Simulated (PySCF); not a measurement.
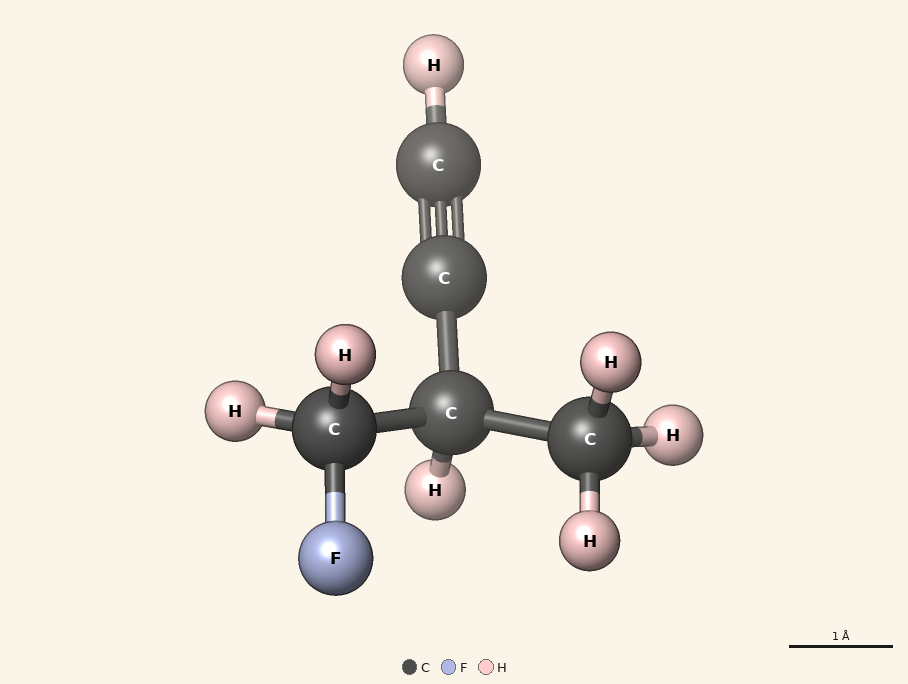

Depth is shown by fading: the farther an atom, the more it takes the colour of the background. The geometry was computed by an optimisation with PBE0-D3(BJ)/def2-SVP. No frequency run is at hand to confirm it as a minimum. Masses are those of the most abundant isotopes; constants are for the rigid equilibrium geometry.

Classify the rotor and give the rotational constants (cm⁻¹).

Answer. An asymmetric top (C1): A = 0.229, B = 0.0732, C = 0.0588 cm⁻¹. Ray's parameter κ is −0.83, nearer the prolate limit.

Cost: the PBE0-D3(BJ)/def2-SVP geometry optimisation behind this (13 atoms in its input) took 37 s of wall time on one thread of Arm Neoverse V1, with a peak memory of 0.5 GiB. The host was shared, so the time is rough.
